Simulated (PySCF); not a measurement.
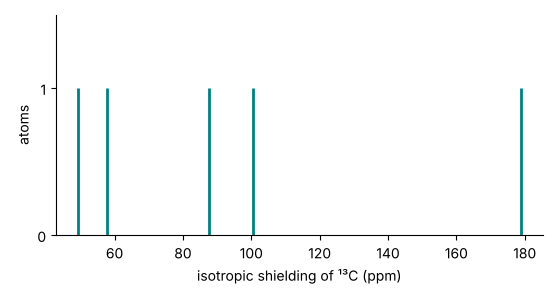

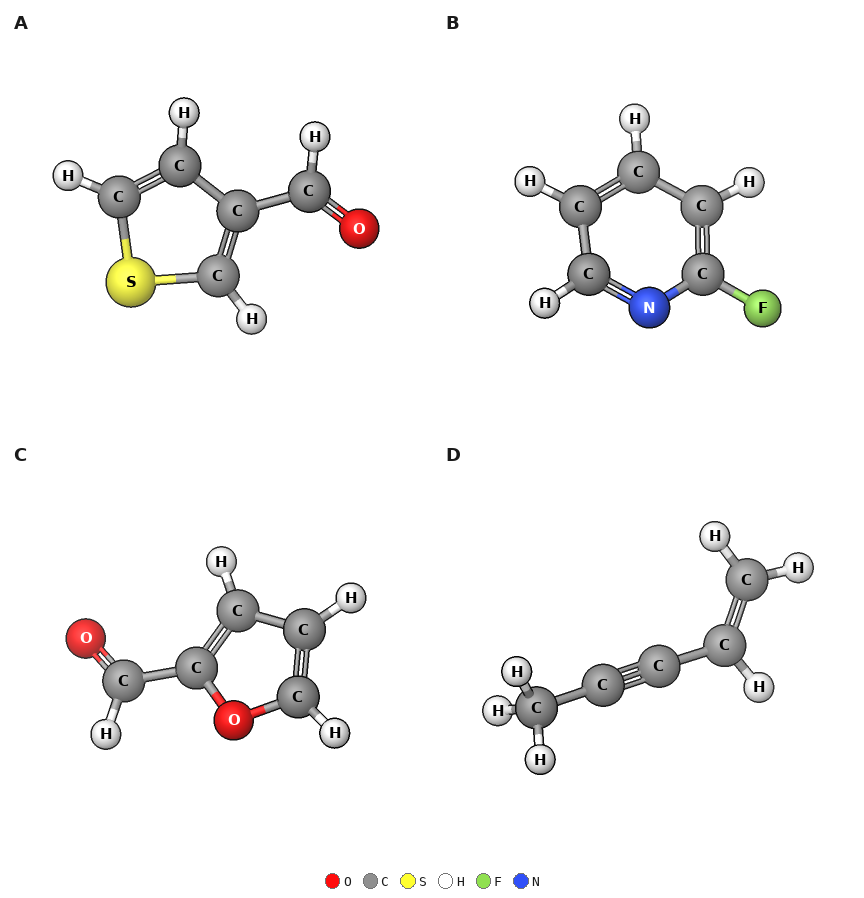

The sticks are computed shieldings of one of the molecules, for one fixed geometry (PBE0-D3(BJ)/def2-SVP) with near-equal lines merged to their mean. Low shielding means a high chemical shift. Method: GIAO PBE0/pcSseg-1 NMR shielding, non-relativistic, gas phase (PySCF 2.14.0).

Match the spectrum to a structure.

Answer. D, `C=CC#CC`. Its 5 C atoms give lines at 49.3, 57.7, 87.5, 100.4, 178.8 ppm.

Time and hardware: 4 timed runs behind this (PBE0/pcSseg-1 NMR shielding) took 8.3 to 27 s of wall time each, on one thread of Intel Xeon at 2.3 GHz (where recorded). Some shared hosts.
